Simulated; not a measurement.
Zr2CO2 (MXene monolayer), computed twice by G0W0.

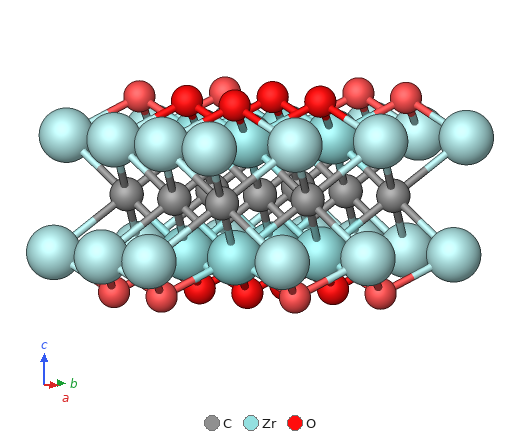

The structure (carbon grey, zirconium light teal, oxygen red). 2×2×1 cells are drawn. Some periodic images of atoms are drawn too.

The cell holds 5 atoms: 1 C, 2 Zr and 2 O. Its edges and angles: a = 3.292 Å, b = 3.292 Å, c = 32.500 Å, α = 90.0°, β = 90.0°, γ = 120.0°. Vacuum lies along c.

```xyz
5
Lattice="3.2918 0.0000 0.0000 -1.6459 2.8507 0.0000 0.0000 0.0000 32.5000" Properties=species:S:1:pos:R:3
C     0.0000    0.0000   16.2500
Zr    0.0000    1.9005   17.6446
Zr    1.6459    0.9502   14.8554
O     1.6459    0.9502   18.5685
O     0.0000    1.9005   13.9315
```

The structure was relaxed with PBE-D3(BJ). The runs that relaxed it are not among those shown.

The first (start PBE, 6×6×1 mesh, 244 empty bands, screening to 50 eV, PAW set soft_1 files; 4 threads of Arm Neoverse V1, shared host) gave, on its mesh: starting gap 0.94 eV, G0W0 gap 1.66 eV, mean of 1 + 4πα/V (set by the cell height) 2.92, 43 s.

Question: The second changes empty bands from 244 to 102 and screening cutoff (eV) from 50.0 to 28. What does it give?

It gave: starting gap 0.94 eV, G0W0 gap 1.61 eV, mean of 1 + 4πα/V (set by the cell height) 2.92, 17 s. The G0W0 gap moves by −0.05 eV, +0.00 eV from the start and −0.05 eV from the correction. Σc changes by +0.21 eV at the valence top and +0.16 eV at the conduction bottom, and Σx − Vxc between them by −0.0001 eV.

Limits: not at the basis limit; coarse mesh for a sheet; no spin-orbit coupling.

[Paths, hosts, dates, memory and timing lines, banners, echoed tables and standing remarks are left out of the program output.]

[Logs are printed without paths, hosts, clocks, repeated set-up lines and the standing remarks that a program may print on its own settings, such as how far it seeks lower states.]

[Runs of the session that timed out or met a known fault of the program may be left out.]

[Cells called generated may have been cut or substituted from an entry of the Crystallography Open Database or the Materials Project.]

[Hosts, paths, dates, database ids (printed as entryN), source tags and the programs' standing remarks are cut or masked in the printed files.]
